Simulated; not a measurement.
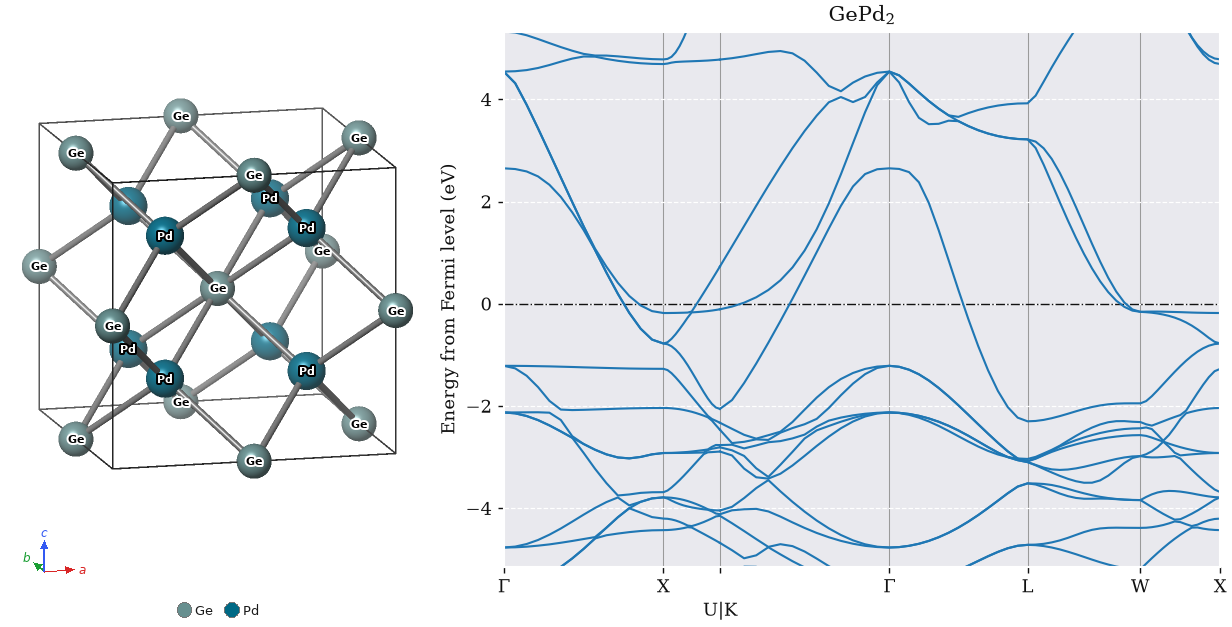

Band structure, beside the structure. Energies are counted from the Fermi level.

The material is GePd$_{2}$, space group Fm-3m (No. 225), 3 atoms in the cell.

DFT PBE, scalar-relativistic, plane waves, PAW, no spin polarisation, 14×14×14 k mesh, 420 eV cutoff, Gaussian smearing of 0.1 eV.

Q: Is there a gap at the Fermi level?

A: A metal: 3 bands cross the Fermi level along this path.

Q: On which lines of the path do bands cross the Fermi level?

A: Bands cross the Fermi level on Γ–X, X–U, K–Γ, Γ–L and L–W, and not on W–X.

The structure is an invented one, so it need not be a known or stable phase.

Timing: the PBE single point behind this (3 atoms in its input) took 35 s of wall time on one thread of Arm Neoverse V2, with a peak memory of 0.43 GiB. The host was shared, and the program was a development build.
